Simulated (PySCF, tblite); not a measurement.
# C₇H₁₄BN: geometry, infrared bands and NMR shifts

Aim: predict the infrared bands and NMR shifts of C₇H₁₄BN (`C#C[C@@H]1CC[BH2-][N+]1(C)C`).

The runs use tblite 0.8.0 and PySCF 2.14.0, with density-fitted response routines of our own; the level of theory stands in each step. All values are computed, except where a source is named. Atoms are numbered from 0 throughout.

**1. The molecule as given**

23 atoms, charge 0, multiplicity 1; geometry from: force field or distance geometry start.

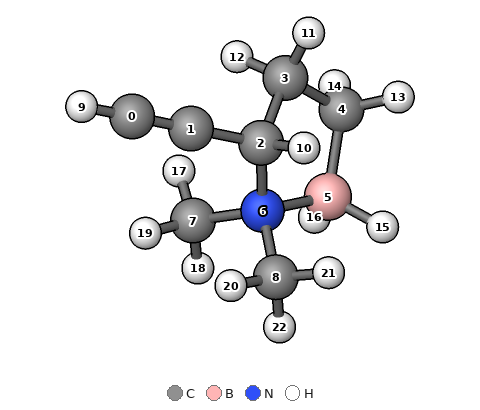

As it starts; carbon grey, boron pink, nitrogen blue, hydrogen white, atoms numbered.

**2. Optimising the geometry with GFN2-xTB**

Job settings and geometry (Å):

```
{"job": {"kind": "relax", "xc": "GFN2-xTB", "basis": "xTB"}, "charge": 0, "multiplicity": 1}
C      2.597300    -1.665900    -1.028800
C      1.678100    -0.871100    -0.923100
C      0.581100     0.088400    -0.773000
C      1.061900     1.441600    -0.245500
C     -0.177900     2.132700     0.301400
B     -1.249700     0.962000     0.520000
N     -0.541200    -0.365400     0.097300
C     -0.061700    -1.076900     1.321600
C     -1.468400    -1.248400    -0.644200
H      3.379200    -2.355700    -1.123500
H      0.190800     0.282300    -1.810600
H      1.548600     2.032300    -1.032500
H      1.781900     1.283300     0.604800
H     -0.560600     2.854600    -0.460400
H      0.040300     2.676500     1.245500
H     -2.211100     1.184300    -0.137300
H     -1.596100     0.952600     1.667900
H      0.678200    -0.483300     1.878800
H     -0.914800    -1.306900     2.010300
H      0.406800    -2.054100     1.063300
H     -0.958600    -2.163800    -0.978200
H     -1.879400    -0.735200    -1.548800
H     -2.329300    -1.537100     0.005200
```

On the command line:

```console
OMP_NUM_THREADS=1 python probes_run.py task.json out
```

This one command runs all jobs of the session in turn.

The program printed:

```text
step      E/eV     max force
  0    -713.29196    2.475
  1    -713.36220    5.941
  2    -713.52234    1.186
  3    -713.57804    0.673
  4    -713.61851    0.349
  5    -713.64928    0.513
  6    -713.66157    0.292
  7    -713.67137    0.189
  8    -713.67809    0.155
  9    -713.68266    0.166
 10    -713.68554    0.133
 11    -713.68797    0.096
 12    -713.69004    0.135
 13    -713.69191    0.113
 14    -713.69383    0.118
 15    -713.69628    0.119
 16    -713.69936    0.153
 17    -713.70232    0.162
 18    -713.70445    0.112
 19    -713.70599    0.091
 20    -713.70754    0.107
 21    -713.70948    0.114
 22    -713.71142    0.103
 23    -713.71282    0.087
 24    -713.71369    0.075
 25    -713.71443    0.075
 26    -713.71519    0.088
 27    -713.71595    0.060
 28    -713.71667    0.078
 29    -713.71744    0.074
 30    -713.71834    0.100
 31    -713.71931    0.103
 32    -713.72014    0.059
 33    -713.72073    0.057
 34    -713.72128    0.060
 35    -713.72196    0.072
 36    -713.72281    0.068
 37    -713.72368    0.067
 38    -713.72440    0.066
 39    -713.72501    0.054
 40    -713.72569    0.065
 41    -713.72651    0.067
 42    -713.72741    0.072
 43    -713.72825    0.071
 44    -713.72902    0.051
 45    -713.72971    0.051
 46    -713.73030    0.051
 47    -713.73074    0.037
 48    -713.73110    0.048
 49    -713.73146    0.054
 50    -713.73183    0.053
 51    -713.73213    0.039
 52    -713.73236    0.034
 53    -713.73255    0.040
 54    -713.73274    0.035
 55    -713.73291    0.036
 56    -713.73307    0.029
 57    -713.73321    0.034
 58    -713.73338    0.033
 59    -713.73356    0.037
 60    -713.73372    0.034
 61    -713.73385    0.026
 62    -713.73397    0.027
 63    -713.73411    0.024
 64    -713.73423    0.026
 65    -713.73435    0.026
 66    -713.73447    0.024
 67    -713.73461    0.025
 68    -713.73477    0.028
 69    -713.73491    0.024
 70    -713.73503    0.025
 71    -713.73518    0.032
 72    -713.73539    0.035
 73    -713.73565    0.041
 74    -713.73592    0.040
 75    -713.73617    0.033
 76    -713.73642    0.036
 77    -713.73678    0.048
 78    -713.73724    0.055
 79    -713.73778    0.056
 80    -713.73824    0.052
 81    -713.73863    0.045
 82    -713.73901    0.046
 83    -713.73956    0.059
 84    -713.74023    0.074
 85    -713.74091    0.064
 86    -713.74130    0.044
 87    -713.74171    0.047
 88    -713.74205    0.060
 89    -713.74265    0.048
 90    -713.74293    0.048
 91    -713.74312    0.035
 92    -713.74329    0.031
 93    -713.74354    0.035
 94    -713.74382    0.037
 95    -713.74405    0.035
 96    -713.74424    0.037
 97    -713.74442    0.040
 98    -713.74464    0.047
 99    -713.74494    0.035
100    -713.74518    0.025
101    -713.74534    0.026
102    -713.74549    0.029
103    -713.74564    0.030
104    -713.74584    0.027
105    -713.74605    0.080
106    -713.74627    0.098
107    -713.74648    0.035
108    -713.74669    0.028
109    -713.74678    0.029
110    -713.74700    0.029
111    -713.74717    0.022
112    -713.74731    0.020
113    -713.74741    0.021
114    -713.74750    0.023
115    -713.74759    0.017
116    -713.74767    0.016
117    -713.74771    0.010
118    -713.74774    0.010
119    -713.74777    0.010
```

Along the way: (not every step is listed)

| step | energy from step 0 (eV) | largest force (eV/Å) |
| --- | --- | --- |
| 0 | 0.0000 | 2.4755 |
| 1 | -0.0702 | 5.9409 |
| 2 | -0.2304 | 1.1857 |
| 3 | -0.2861 | 0.6729 |
| 4 | -0.3265 | 0.3489 |
| 5 | -0.3573 | 0.5135 |
| 6 | -0.3696 | 0.2916 |
| 7 | -0.3794 | 0.1889 |
| 8 | -0.3861 | 0.1548 |
| 18 | -0.4125 | 0.1117 |
| 28 | -0.4247 | 0.0782 |
| 38 | -0.4324 | 0.0661 |
| 48 | -0.4391 | 0.0482 |
| 58 | -0.4414 | 0.0329 |
| 68 | -0.4428 | 0.0276 |
| 78 | -0.4453 | 0.0546 |
| 88 | -0.4501 | 0.0598 |
| 98 | -0.4527 | 0.0465 |
| 108 | -0.4547 | 0.0284 |
| 114 | -0.4555 | 0.0227 |
| 115 | -0.4556 | 0.0168 |
| 116 | -0.4557 | 0.0163 |
| 117 | -0.4557 | 0.0105 |
| 118 | -0.4558 | 0.0104 |
| 119 | -0.4558 | 0.0100 |

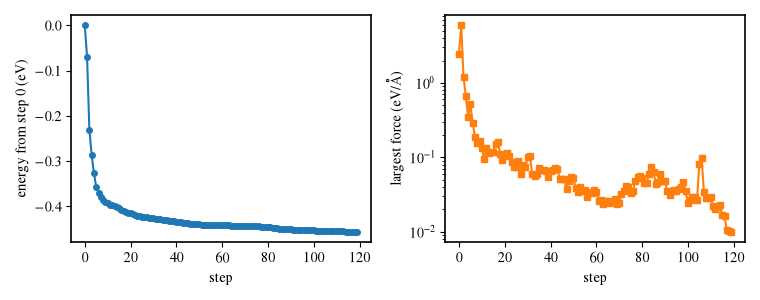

Energy and largest force along the relaxation.

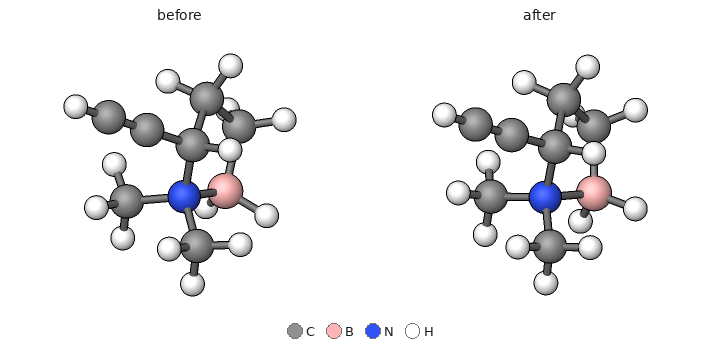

Before and after, at one scale.

Distances of close pairs at the start and the end, largest changes first:

| bond | before (Å) | after (Å) | change (Å) |
| --- | --- | --- | --- |
| B5–N6 | 1.563 | 1.649 | +0.086 |
| C4–B5 | 1.602 | 1.638 | +0.036 |
| N6–C7 | 1.495 | 1.461 | -0.034 |
| C3–H12 | 1.125 | 1.093 | -0.033 |
| C7–H18 | 1.120 | 1.088 | -0.033 |
| C8–H21 | 1.118 | 1.088 | -0.030 |
| C2–H10 | 1.125 | 1.096 | -0.030 |
| C8–H22 | 1.116 | 1.088 | -0.028 |

The next job starts from the end point, and lists it.

**3. Infrared spectrum with GFN2-xTB**

Job settings and geometry (Å):

```
{"job": {"kind": "ir", "xc": "GFN2-xTB", "basis": "xTB"}, "charge": 0, "multiplicity": 1}
C      2.412948    -1.716114    -1.202916
C      1.552251    -0.901910    -1.027993
C      0.532797     0.101689    -0.798955
C      1.083821     1.392894    -0.176434
C     -0.126616     2.098258     0.460780
B     -1.378053     1.044811     0.370424
N     -0.556209    -0.356822     0.090759
C     -0.028898    -0.894136     1.342531
C     -1.371132    -1.376815    -0.557601
H      3.168951    -2.424295    -1.370438
H      0.061402     0.354193    -1.755472
H      1.564021     1.994760    -0.949032
H      1.849796     1.150229     0.564003
H     -0.339100     3.023403    -0.073949
H      0.116784     2.391972     1.482801
H     -2.066331     1.220221    -0.589389
H     -2.007560     0.901582     1.369969
H      0.504848    -0.116697     1.879814
H     -0.858596    -1.227467     1.961949
H      0.643136    -1.735284     1.152778
H     -0.784123    -2.277575    -0.759503
H     -1.769872    -0.990643    -1.493567
H     -2.209019    -1.629271     0.089518
```

The program printed:

```text
mode    cm-1     km/mol
  1      84.4      0.31
  2     107.9      3.70
  3     132.0      2.74
  4     208.9      0.09
  5     231.8      0.08
  6     254.6      1.90
  7     282.7      1.14
  8     329.4      5.53
  9     361.8      1.50
 10     389.1      1.01
 11     462.1      0.79
 12     486.8      0.76
 13     530.6      3.67
 14     576.8      4.61
 15     645.8     16.50
 16     659.6     17.40
 17     693.0     17.88
 18     728.6     27.17
 19     800.3     21.57
 20     857.2      1.62
 21     896.7     23.45
 22     943.1      1.29
 23     985.0     15.10
 24    1027.3     19.60
 25    1032.0     10.75
 26    1045.8      4.92
 27    1051.5     14.43
 28    1080.2      9.56
 29    1087.9     34.79
 30    1089.6     85.20
 31    1137.4     34.65
 32    1183.0      5.63
 33    1208.3      6.14
 34    1222.6      3.70
 35    1243.6      1.26
 36    1251.7     14.18
 37    1254.4     55.55
 38    1273.7     21.33
 39    1313.0      2.39
 40    1314.9      1.15
 41    1404.0      2.07
 42    1424.3      3.04
 43    1465.1      2.08
 44    1476.0      4.46
 45    1477.5      6.41
 46    1491.2     13.96
 47    1509.7      3.64
 48    1534.5      1.72
 49    2280.8      7.71
 50    2425.9    254.14
 51    2468.5    241.06
 52    2923.4     12.74
 53    2956.8     10.31
 54    2960.4     28.83
 55    2970.8     44.15
 56    2982.4    122.81
 57    2990.3     40.64
 58    3012.0     86.03
 59    3030.0      8.85
 60    3036.6     16.89
 61    3039.5     28.51
 62    3071.2      8.94
 63    3392.8      4.49
```

The strongest bands and the atoms that carry them (share of the mass-weighted mode):

| cm⁻¹ | km/mol | atoms |
| --- | --- | --- |
| 1090 | 85.2 | H15 21 %, C2 19 %, C3 11 %, H16 11 % |
| 1254 | 55.5 | H16 33 %, H15 30 % |
| 2426 | 254.1 | H15 86 % |
| 2468 | 241.1 | H16 87 % |
| 2971 | 44.1 | H19 91 % |
| 2982 | 122.8 | H14 59 %, H12 20 %, H13 12 % |
| 2990 | 40.6 | H11 74 %, H12 11 % |
| 3012 | 86.0 | H13 72 %, H14 14 % |

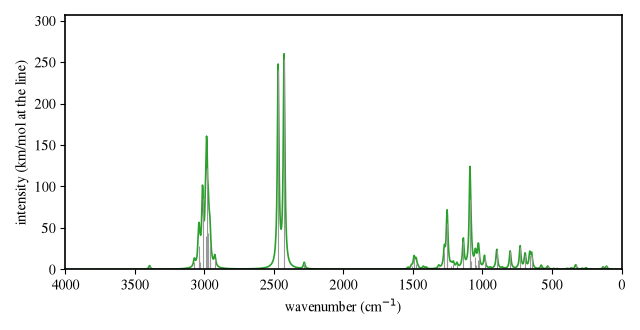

The infrared spectrum from these modes, unscaled. Lines are broadened to a width of 14 cm⁻¹ (Lorentzian).

**4. NMR shieldings: PBE0/pcSseg-1**

The job, as its differences from that of step 3:

```diff
@@ -1,2 +1,2 @@
-{"job": {"kind": "ir", "xc": "GFN2-xTB", "basis": "xTB"}, "charge": 0, "multiplicity": 1}
+{"job": {"kind": "nmr", "xc": "PBE0", "basis": "pcSseg-1"}, "charge": 0, "multiplicity": 1}
 C      2.412948    -1.716114    -1.202916
```

Level: GIAO PBE0/pcSseg-1 NMR shielding, non-relativistic, gas phase.

The program printed:

```text
coarse grid: 18432 points
cycle   1  E = -354.0740055490  dE =  1.178e+00  |g| = 5.715e-01  |ddm| = 4.297e+00
cycle   2  E = -354.0655872928  dE =  8.418e-03  |g| = 6.320e-01  |ddm| = 1.482e+00
cycle   3  E = -354.1601636522  dE = -9.458e-02  |g| = 1.143e-01  |ddm| = 7.278e-01
cycle   4  E = -354.1622451214  dE = -2.081e-03  |g| = 6.639e-02  |ddm| = 1.352e-01
cycle   5  E = -354.1632481524  dE = -1.003e-03  |g| = 1.991e-02  |ddm| = 6.060e-02
cycle   6  E = -354.1633388320  dE = -9.068e-05  |g| = 4.522e-03  |ddm| = 1.895e-02
cycle   7  E = -354.1633432007  dE = -4.369e-06  |g| = 1.317e-03  |ddm| = 4.895e-03
final grid: 175864 points
cycle   8  E = -354.2174719701  dE = -8.582e-05  |g| = 1.038e-02  |ddm| = 6.920e-02
cycle   9  E = -354.2174610367  dE =  1.093e-05  |g| = 1.233e-02  |ddm| = 2.335e-02
cycle  10  E = -354.2174997708  dE = -3.873e-05  |g| = 2.101e-03  |ddm| = 1.373e-02
cycle  11  E = -354.2175006989  dE = -9.281e-07  |g| = 6.914e-04  |ddm| = 2.105e-03
cycle  12  E = -354.2175008019  dE = -1.031e-07  |g| = 2.319e-04  |ddm| = 6.339e-04
cycle  13  E = -354.2175008139  dE = -1.199e-08  |g| = 5.488e-05  |ddm| = 1.972e-04
cycle  14  E = -354.2175008145  dE = -5.566e-10  |g| = 1.636e-05  |ddm| = 4.799e-05
converged SCF energy = -354.2175008145

GIAO shielding tensors (ppm)
atom      isotropic    diamagn.    paramagn.     s11        s22        s33       span
  0 C      102.455     259.408    -156.953     24.960     42.814    239.590    214.630
  1 C      101.493     259.888    -158.395     -2.559      9.808    297.229    299.788
  2 C      123.471     247.729    -124.258     87.591    121.235    161.588     73.997
  3 C      149.571     247.002     -97.431    112.253    155.370    181.090     68.836
  4 C      177.203     249.208     -72.005    155.310    176.372    199.928     44.618
  5 B      108.257     186.914     -78.657     82.661     99.185    142.925     60.264
  6 N      196.438     322.095    -125.657    173.332    192.329    223.652     50.320
  7 C      143.806     248.762    -104.956    117.317    131.537    182.565     65.247
  8 C      136.812     246.459    -109.647    102.635    123.167    184.634     81.999
  9 H       29.740      34.814      -5.075     24.466     24.788     39.966     15.499
 10 H       28.102      31.031      -2.930     25.441     26.433     32.431      6.990
 11 H       29.169      29.441      -0.271     24.023     28.095     35.390     11.367
 12 H       29.719      31.135      -1.416     25.494     28.966     34.699      9.205
 13 H       30.676      30.168       0.508     26.171     27.376     38.479     12.308
 14 H       30.778      30.607       0.172     26.865     27.314     38.156     11.291
 15 H       29.448      31.362      -1.914     24.826     29.314     34.203      9.376
 16 H       29.283      31.160      -1.878     25.462     28.347     34.039      8.577
 17 H       29.136      31.385      -2.248     24.240     27.988     35.180     10.941
 18 H       29.451      30.651      -1.200     25.569     26.755     36.030     10.461
 19 H       29.106      31.026      -1.920     23.992     28.767     34.558     10.566
 20 H       28.962      29.742      -0.780     24.446     27.491     34.950     10.504
 21 H       29.313      29.691      -0.378     25.236     26.446     36.256     11.020
 22 H       28.940      29.347      -0.406     24.831     26.105     35.886     11.055
```

Wall time 79 s (1 thread of Arm Neoverse V2, shared host); peak memory 1.1 GiB.

The references, computed at this level on geometries of the same kind, shield at (ppm): 1H TMS 31.72, 13C TMS 186.9, 15N NH3 267.7, 11B BF3·OEt2 100.1. Their shielding less the atom's gives the shift. The references are single molecules in the gas phase, so shifts against H2O, NH3 or PH3 are not on the usual liquid scales. Atoms listed in one row are averaged.

| atoms | environment | σ (ppm) | δ (ppm) | δ scaled to CDCl3 |
| --- | --- | --- | --- | --- |
| C1 | alkyne carbon | 101.5 | 85.4 | 81.5 |
| C0 | terminal alkyne carbon | 102.5 | 84.5 | 80.5 |
| C2 | propargylic sp3 CH bonded to N | 123.5 | 63.5 | 60.0 |
| C8 | methyl carbon bonded to N | 136.8 | 50.1 | 47.0 |
| C7 | methyl carbon bonded to N | 143.8 | 43.1 | 40.2 |
| C3 | sp3 CH2 in a ring | 149.6 | 37.4 | 34.5 |
| C4 | sp3 CH2 bonded to B | 177.2 | 9.7 | 7.6 |
| H10 | hydrogen on a propargylic sp3 CH bonded to N | 28.10 | 3.62 | 3.51 |
| H20, H21, H22 | hydrogen on a methyl carbon bonded to N | 29.07 | 2.65 | 2.60 |
| H11 | hydrogen on an sp3 CH2 in a ring | 29.17 | 2.55 | 2.51 |
| H17, H18, H19 | hydrogen on a methyl carbon bonded to N | 29.23 | 2.49 | 2.45 |
| H16 | hydrogen on a boron bonded to C, N, in a 5-membered ring | 29.28 | 2.43 | – |
| H15 | hydrogen on a boron bonded to C, N, in a 5-membered ring | 29.45 | 2.27 | – |
| H12 | hydrogen on an sp3 CH2 in a ring | 29.72 | 2.00 | 1.99 |
| H9 | hydrogen on a terminal alkyne carbon | 29.74 | 1.98 | 1.97 |
| H13 | hydrogen on an sp3 CH2 bonded to B | 30.68 | 1.04 | 1.09 |
| H14 | hydrogen on an sp3 CH2 bonded to B | 30.78 | 0.94 | 0.99 |
| B5 | boron bonded to C, N, 2 H, in a 5-membered ring | 108.3 | -8.2 | – |
| N6 | donor nitrogen of a Lewis adduct | 196.4 | 71.3 | – |

The scaled column applies a straight-line fit of computed shieldings to shifts measured in CDCl3 (root-mean-square error 0.16 ppm for H, 1.9 ppm for C).

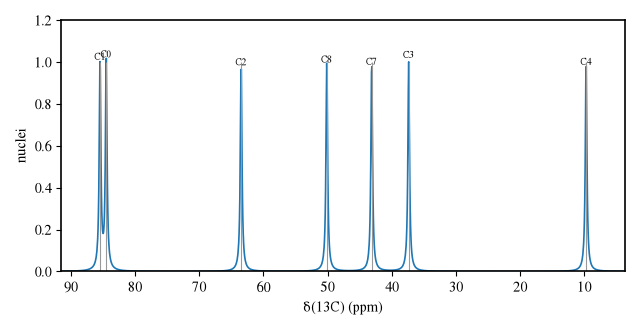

13C lines at the computed shifts, without couplings. Lines are broadened to a width of 0.30 ppm (Lorentzian).

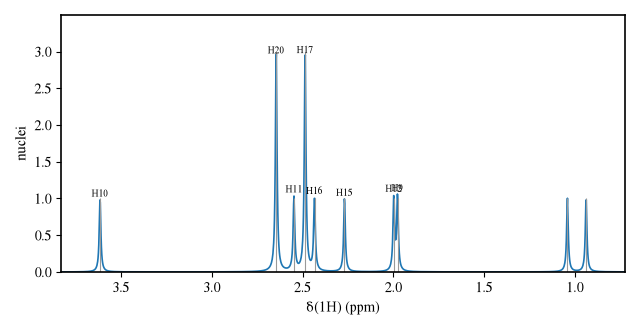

1H lines at the computed shifts, without couplings. Lines are broadened to a width of 0.01 ppm (Lorentzian).

The run also stored atomic charges by several schemes (e):

| atoms | Mulliken | IAO | Hirshfeld | ESP fit |
| --- | --- | --- | --- | --- |
| C0 | -0.43 | -0.24 | -0.10 | -0.28 |
| C1 | 0.36 | -0.04 | -0.03 | -0.32 |
| C2 | -0.13 | -0.03 | 0.04 | 0.52 |
| C3 | -0.14 | -0.25 | -0.07 | -0.34 |
| C4 | -0.41 | -0.40 | -0.15 | -0.21 |
| B5 | 0.12 | -0.23 | -0.04 | 0.04 |
| N6 | -0.66 | -0.01 | 0.05 | 0.18 |
| C7 | -0.07 | -0.31 | -0.05 | -0.56 |
| C8 | -0.06 | -0.31 | -0.05 | -0.46 |

IAO charges:

C0 -0.24; C1 -0.04; C2 -0.03; C3 -0.25; C4 -0.40; B5 -0.23; N6 -0.01; C7 -0.31; C8 -0.31; H9 0.21; H10 0.17; H11 0.15; H12 0.13; H13 0.14; H14 0.12; H15 -0.03; H16 -0.03; H17 0.16; H18 0.16; H19 0.15; H20 0.14; H21 0.16; H22 0.16

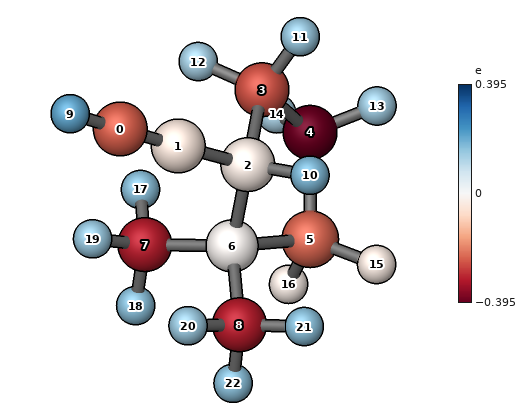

IAO charges, as colours on the atoms.

Mayer bond orders: C0–C1 2.46, C1–C2 0.98, C2–C3 1.02, C3–C4 1.02, C4–B5 0.90, B5–N6 0.56, N6–C7 0.90, N6–C8 0.92, N6–C2 0.88.

Ring of atoms C2, C3, C4, B5, N6: NICS(0) -6.3, NICS(1) -3.7, NICS(1)zz -3.8 ppm.

Orbitals, density, ELF and potential are computed afterwards from the orbital file.

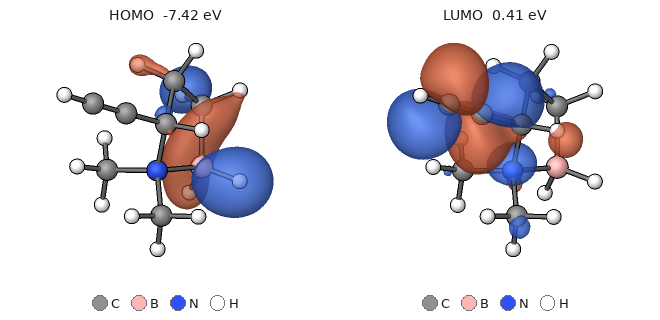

Frontier orbitals at PBE0/pcSseg-1; each surface holds 70 % of the orbital's density, blue and red mark the sign.

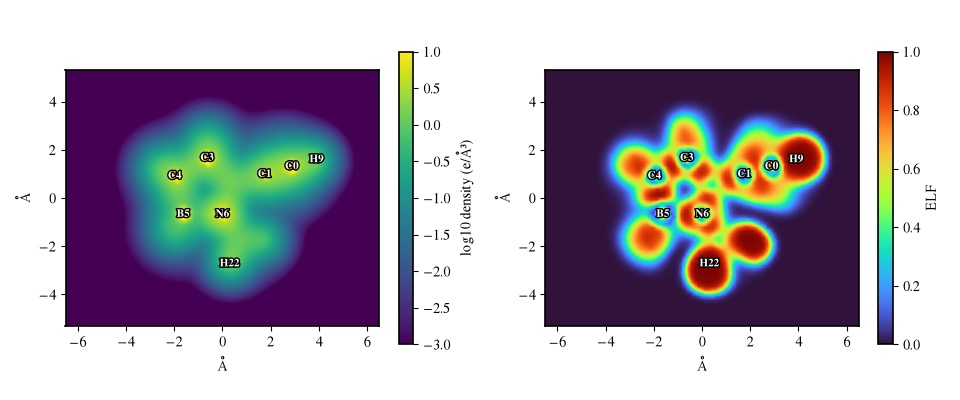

Density (left) and ELF (right) in a plane through or near 8 of the atoms.

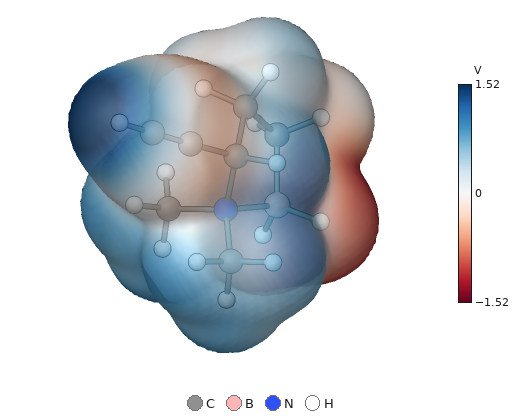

Electrostatic potential on the surface of density 0.002 e/bohr³; red is low, blue high. It runs from -1.39 to 1.52 V.

**5. Outcome**

| quantity | value |
| --- | --- |
| strongest single infrared mode (GFN2-xTB) | 2426 cm⁻¹, 254 km/mol |
| zero-point energy (GFN2-xTB) | 124.1 kcal/mol |
| 13C shifts against TMS (PBE0/pcSseg-1) | 85.4, 84.5, 63.5, 50.1, 43.1, 37.4, 9.7 ppm |
| 1H shifts against TMS (PBE0/pcSseg-1) | 3.62, 2.65, 2.55, 2.49, 2.43, 2.27, 2.00, 1.98, 1.04, 0.94 ppm |
| 11B shifts against BF3·OEt2 (PBE0/pcSseg-1) | -8.2 ppm |
| 15N shifts against NH3 (PBE0/pcSseg-1) | 71.3 ppm |
| surface potential, least and greatest | -1.39 V and 1.52 V |

Relaxing lowered the energy by 0.456 eV in 119 steps; the bonded pair that moved most is B5–N6, from 1.563 to 1.649 Å. All 63 modes are real, so the xTB geometry is a minimum. The strongest single mode, at 2426 cm⁻¹, moves mainly H15. Unscaled tight-binding wavenumbers are off by several per cent, some by more. Its intensities can rank the bands wrongly. The most deshielded hydrogen is H10 (hydrogen on a propargylic sp3 CH bonded to N), at 3.62 ppm: its carbon carries N, hence the downfield position. At PBE0/pcSseg-1: The largest span, 300 ppm, is at C1, where the paramagnetic term is -158 ppm.
